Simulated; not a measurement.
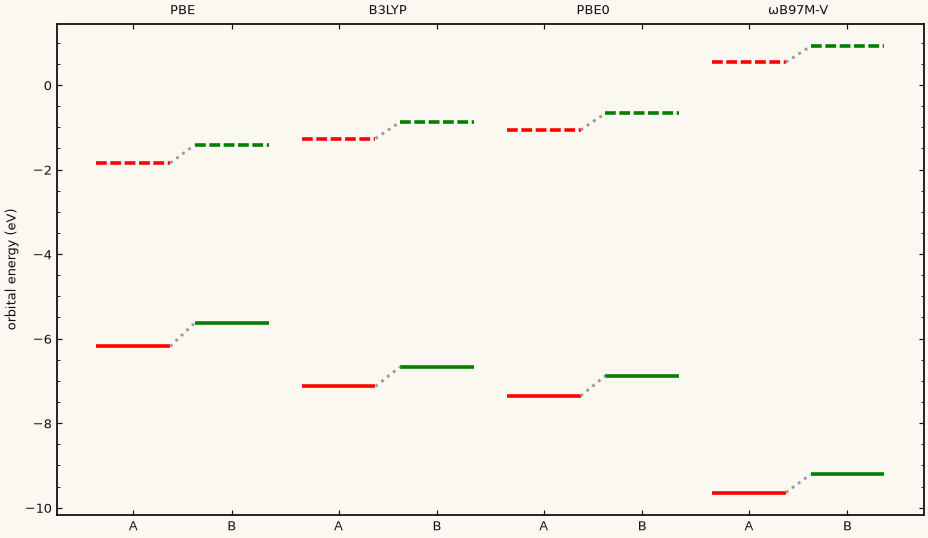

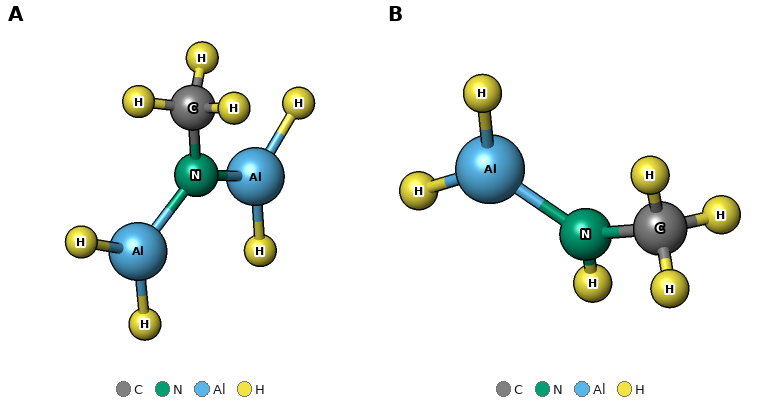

One change: A, CH₇Al₂N (SMILES C[N]([AlH2])[AlH2]), becomes B, CH₆AlN (SMILES C[NH][AlH2]). AlH₂ on N is replaced by H. HOMO (solid) and LUMO (dashed) computed in def2-TZVPP at PBE0-D4/def2-TZVP geometries, both minima by their frequencies, gas phase. Empty levels above zero depend strongly on the basis.

Q: What does the change do to HOMO and LUMO?

A: PBE: the HOMO rises by 0.56 eV, the LUMO rises by 0.43 eV, and the separation goes from 4.34 to 4.21 eV. B3LYP: the HOMO rises by 0.47 eV, the LUMO rises by 0.39 eV, and the separation goes from 5.87 to 5.79 eV. PBE0: the HOMO rises by 0.47 eV, the LUMO rises by 0.39 eV, and the separation goes from 6.29 to 6.21 eV. ωB97M-V: the HOMO rises by 0.43 eV, the LUMO rises by 0.38 eV, and the separation goes from 10.18 to 10.13 eV.

Q: Do the functionals agree on the effect?

A: They agree on the direction for both levels; the HOMO shift lies between 0.43 and 0.56 eV and the LUMO shift between 0.38 and 0.43 eV, while the separations themselves differ by up to 5.9 eV between functionals.
